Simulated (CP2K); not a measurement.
# C2H4F2N (SMILES NC[C](F)F): MNDO

What is the vertical ionisation energy of C2H4F2N at MNDO? 

The results are computed with CP2K 2026.2.

4 further runs of the same task are left out: 1 that didn't finish, 3 set aside as unsound or not needed.

## (1) The structure to begin with

C2H4F2N has 9 atoms, charge 0, and is taken as a doublet. SMILES: `NC[C](F)F`. The coordinates come from a GFN2-xTB relaxation. This is one conformer, not always the lowest.

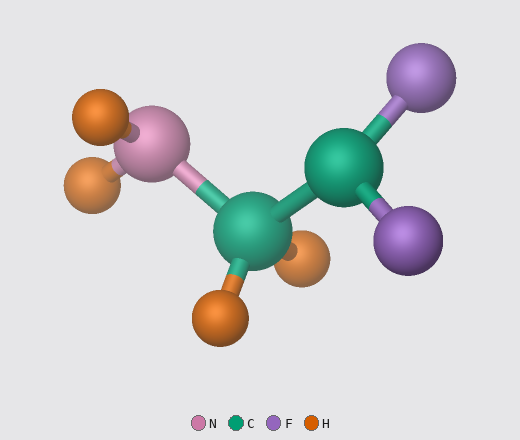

Viewed from a chosen angle; nitrogen pink, carbon teal, fluorine purple, hydrogen orange.

## (2) A single-point energy at MNDO

File molecule.inp:

```
&FORCE_EVAL
   METHOD Quickstep
   &DFT
      CHARGE 0
      MULTIPLICITY 2
      UNRESTRICTED_KOHN_SHAM T
      &QS
         METHOD MNDO
         EPS_DEFAULT 1.0E-10
         &SE
            &COULOMB
               CUTOFF [angstrom] 50
               RC_RANGE [angstrom] 0
            &END COULOMB
            &EXCHANGE
               CUTOFF [angstrom] 50
               RC_RANGE [angstrom] 0
            &END EXCHANGE
         &END SE
      &END QS
      # isolated system
      &POISSON
         PERIODIC NONE
         POISSON_SOLVER ANALYTIC
      &END POISSON
      &SCF
         SCF_GUESS ATOMIC
         EPS_SCF 1.0E-07
         MAX_SCF 100
         ADDED_MOS 4
         &DIAGONALIZATION
            ALGORITHM STANDARD
         &END DIAGONALIZATION
         &MIXING
            METHOD DIRECT_P_MIXING
            ALPHA 0.4
         &END MIXING
      &END SCF
      # extra output
      &PRINT
         &MOMENTS
            PERIODIC F
            REFERENCE COM
            MAX_MOMENT 1
         &END MOMENTS
         &MO ON
            ENERGIES T
            OCCUPATION_NUMBERS T
            NDIGITS 6
            &EACH
               QS_SCF 0
            &END EACH
            ADD_LAST NUMERIC
         &END MO
         &HIRSHFELD OFF
         &END HIRSHFELD
      &END PRINT
   &END DFT
   # atoms, cell and kinds
   &SUBSYS
      &CELL
         ABC [angstrom] 14.3 15.7 15.3
         PERIODIC NONE
      &END CELL
      &COORD
         SCALED T
         N    0.51452448   0.58077962   0.56184575
         C    0.46790420   0.51437643   0.51187908
         C    0.53766154   0.46368726   0.46183922
         F    0.51611888   0.38257516   0.44301503
         F    0.58023357   0.49907389   0.39314641
         H    0.55833916   0.55519745   0.60685359
         H    0.46699021   0.61742484   0.59340719
         H    0.42737203   0.46874777   0.55156144
         H    0.41976643   0.54658535   0.46638105
      &END COORD
   &END SUBSYS
&END FORCE_EVAL

&GLOBAL
   PROJECT molecule
   RUN_TYPE ENERGY
   PRINT_LEVEL MEDIUM
&END GLOBAL
```

Run with:

```bash
$ OMP_NUM_THREADS=1 cp2k.psmp molecule.inp > molecule.out
```

Output:

```text
CP2K| version string:                                       CP2K version 2026.2
[...]
 GLOBAL| Method name                                                        CP2K
[...]
 GLOBAL| Run type                                                         ENERGY
[...]
                             - Atoms:                                          9
[...]
                             - Spherical basis functions:                     24
[...]
 Number of electrons:                                                         16
[...]
     1 P_Mix/Diag. 0.40E+00    0.0     0.35397117       -47.2236000376 -4.72E+01
[...]
    22 DIIS/Diag.  0.36E-07    0.0     0.00000009       -54.3396977277 -1.63E-13
  *** SCF run converged in    22 steps ***
  Core-core repulsion energy [eV]:                           2460.10313717242707
  Core Hamiltonian energy [eV]:                             -2440.06716819778330
  Two-electron integral energy [eV]:                        -2997.38868498483316
  Electronic energy [eV]:                                   -3938.76151069019943
  Total energy [eV]:                                        -1478.65837351777304
  Atomic reference energy [eV]:                              1474.95692601214296
  Heat of formation [kcal/mol]:                               -85.35741401369657
[...]
 SE_DIPOLE| Moment [Debye]          1.90915028      -0.53808307      -2.50127321
 SE_DIPOLE| Derivative [a.u.]       0.00000000       0.00000000       0.00000000
 ENERGY| Total FORCE_EVAL ( QS ) energy [hartree]            -54.339697727703246
[...]
```

Wall time 0.3 s (1 thread of Arm Neoverse V1, shared host).

## (3) The singlet cation, same level

File qs.inp:

```
&global
  project_name qs
  run_type ENERGY
  print_level MEDIUM
&end global

&force_eval
  method QUICKSTEP
  &dft
    charge 1
    &qs
      method MNDO
      eps_default 1.0E-10
      &se
        &coulomb
          cutoff [angstrom] 50
          rc_range [angstrom] 0
        &end coulomb
        &exchange
          cutoff [angstrom] 50
          rc_range [angstrom] 0
        &end exchange
      &end se
    &end qs
    &poisson
      periodic NONE
      poisson_solver ANALYTIC
    &end poisson
    &scf
      scf_guess ATOMIC
      eps_scf 1.0E-07
      max_scf 80
      &diagonalization
        algorithm STANDARD
      &end diagonalization
      &mixing
        method DIRECT_P_MIXING
        alpha 0.4
      &end mixing
    &end scf
    &print
      &moments
        periodic F
        reference COM
        max_moment 1
      &end moments
      &mo ON
        energies T
        occupation_numbers T
        ndigits 6
        &each
          qs_scf 0
        &end each
        add_last NUMERIC
      &end mo
      &hirshfeld OFF
      &end hirshfeld
    &end print
  &end dft
  &subsys
    &cell
      abc 14.3 15.7 15.3
      periodic NONE
    &end cell
    &coord
      SCALED T
      N    0.51452448   0.58077962   0.56184575
      C    0.46790420   0.51437643   0.51187908
      C    0.53766154   0.46368726   0.46183922
      F    0.51611888   0.38257516   0.44301503
      F    0.58023357   0.49907389   0.39314641
      H    0.55833916   0.55519745   0.60685359
      H    0.46699021   0.61742484   0.59340719
      H    0.42737203   0.46874777   0.55156144
      H    0.41976643   0.54658535   0.46638105
    &end coord
  &end subsys
&end force_eval
```

Run with:

```bash
$ OMP_NUM_THREADS=1 cp2k.psmp -i qs.inp -o qs.out
```

Output:

```text
CP2K| version string:                                       CP2K version 2026.2
[...]
 GLOBAL| Method name                                                        CP2K
[...]
 GLOBAL| Run type                                                         ENERGY
[...]
                             - Atoms:                                          9
[...]
                             - Spherical basis functions:                     24
[...]
 Number of electrons:                                                         30
[...]
     1 P_Mix/Diag. 0.40E+00    0.0     0.65292347       -46.6370385391 -4.66E+01
[...]
    23 DIIS/Diag.  0.60E-07    0.0     0.00000006       -53.9729803196 -8.53E-14
  *** SCF run converged in    23 steps ***
  Core-core repulsion energy [eV]:                           2460.10313717242707
  Core Hamiltonian energy [eV]:                             -2393.09615895653997
  Two-electron integral energy [eV]:                        -3071.37292715171088
  Electronic energy [eV]:                                   -3928.78262253239564
  Total energy [eV]:                                        -1468.67948535996857
  Atomic reference energy [eV]:                              1474.95692601214296
  Heat of formation [kcal/mol]:                               144.76123189078035
[...]
 SE_DIPOLE| Moment [Debye]          1.49060817       0.22848279      -2.47228908
 SE_DIPOLE| Derivative [a.u.]       0.00000000       0.00000000       0.00000000
 ENERGY| Total FORCE_EVAL ( QS ) energy [hartree]            -53.972980319635809
[...]
```

Wall time 0.27 s (1 thread of Arm Neoverse V1, shared host).

## (4) Outcome

At MNDO:

| quantity | value |
| --- | --- |
| doublet C2H4F2N: total energy | -54.33970 Eh |
| doublet C2H4F2N: dipole moment | 3.19 D |
| doublet C2H4F2N: HOMO energy (highest over α and β) | -10.40 eV |
| doublet C2H4F2N: LUMO energy (lowest over α and β) | -0.06 eV |
| doublet C2H4F2N: heat of formation | -85.4 kcal/mol |
| singlet cation: total energy | -53.97298 Eh |
| singlet cation: HOMO energy | -16.51 eV |
| singlet cation: heat of formation | 144.8 kcal/mol |
| vertical ionisation energy (to the singlet cation) | 9.979 eV |

In words: Removing an electron at fixed nuclei costs 9.98 eV (230 kcal/mol). Only the singlet of the ionised species was computed; a triplet could lie lower.
